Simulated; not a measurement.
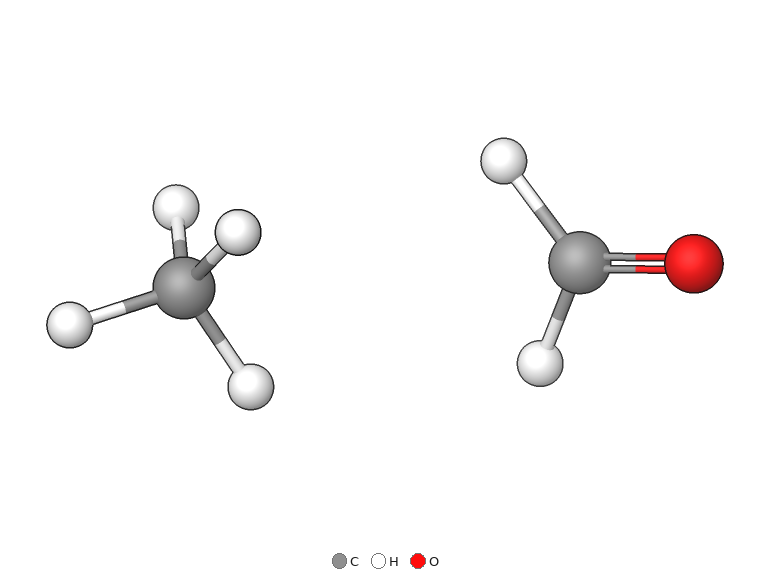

Source: calculation with the program.

Ball-and-stick drawing of a structure. Multiple sticks mark multiple bonds (one Kekulé form).

Count the atoms of each element.

Answer. C₂H₆O, 9 atoms: 2 carbon, 6 hydrogen and 1 oxygen. Judged by distances it falls into 2 fragments: CH4, CH2O.

Describe its rings.

Answer. It has no ring.

Timing: the run behind this (9 atoms in its input) needed 17 s on 2 threads (processor not recorded). The program was a development build.
